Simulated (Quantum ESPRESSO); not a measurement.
# Energy and gap at +3 % biaxial strain: 1T-SiSe2, 1 layer

Method. Quantum ESPRESSO 7.5 driven by ASE, PBE, GBRV ultrasoft, ESM (bc1); atomic heights clamped; cell area 10.657 Å² at zero strain.

| strain (%) | energy (meV a cell) | gap on the mesh (eV) |
| --- | --- | --- |
| −3 | 82.36 | 0.406 |
| −1.5 | 19.92 | 0.450 |
| 0 | 0.00 | 0.490 |
| +1.5 | 17.60 | 0.526 |

One more run was made and is withheld. What are energy and gap at +3 %, and how stiff is the sheet?

**Fit.** About zero, E'' = (19.92 + 17.60 − 2 × 0.00)/1.5² = 16.68 meV per %² and E' = (17.60 − 19.92)/3 = −0.77 meV per %. With E = A K ε², where K = (C11 + C22)/2 + C12 (C11 + C12 for a hexagonal sheet), K = 16.68 × 10/(2 × 10.657) × 16.02 = 125 N/m. The parabola gives E(+3 %) = 0.00 + 3 × (−0.77) + 4.5 × 16.68 = 72.7 meV. Continuing the last slope, the gap is 2 × 0.526 − 0.490 = 0.562 eV.

What the calculation gave: E = 68.2 meV and the gap 0.557 eV. The parabola misses by +4.5 meV, too high, since bonds soften under tension. The gap's line misses by +0.005 eV.

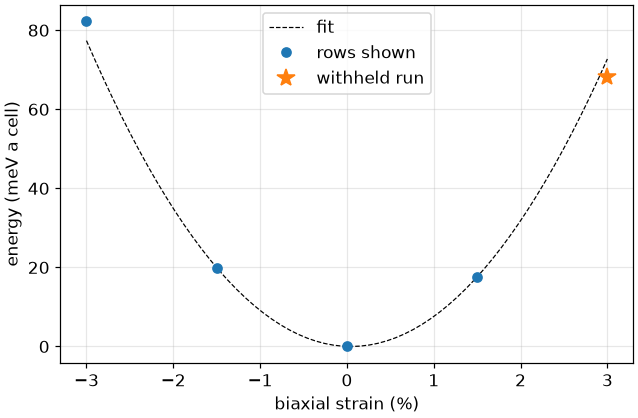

The rows shown, the fit and the withheld run.

**Limits.** Clamped heights stiffen sheets with several planes. Semilocal gap, no spin-orbit coupling.

The run (Quantum ESPRESSO, whole script of 5 runs, PBE, SiSe2, k-mesh 12×12×1, cutoff 40 Ry) took 2.9 min on 2 MPI ranks of Arm Neoverse V2, shared host.
